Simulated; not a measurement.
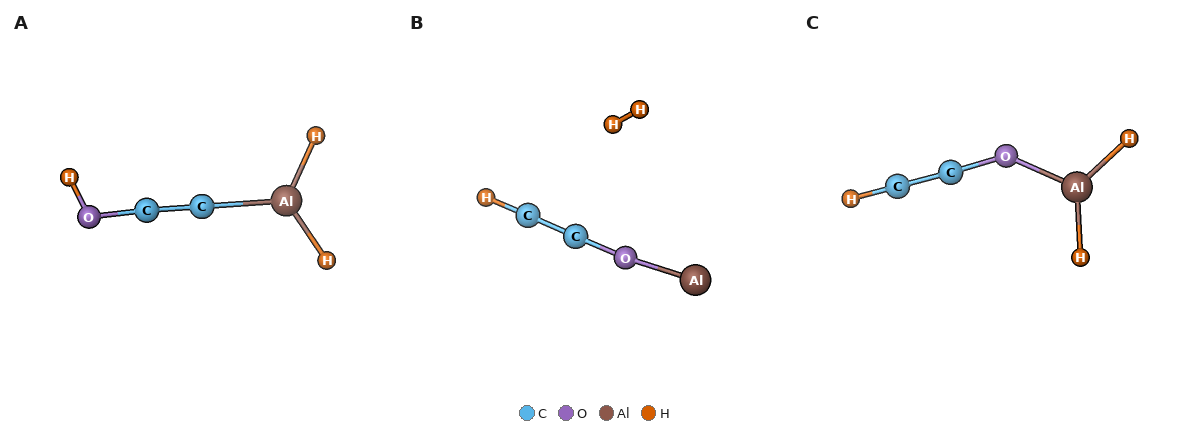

3 stationary structures of one formula. Geometries: PBE-D4/def2-SVP. Electronic energies: PBE-D4/def2-SVP, without zero-point energy. No frequency run is at hand to confirm each as a minimum. Each is one conformer, not always the lowest.

**Which structure is the most stable?**

C is lowest (Cs); B lies 0.562 eV above it (Cs), A lies 0.732 eV above it.

Cost: 3 timed runs behind this (inputs of 7 atoms) took 10 to 47 s of wall time each, on 2 threads of Arm Neoverse V1. The hosts were shared, so the times are rough. The program was a development build.
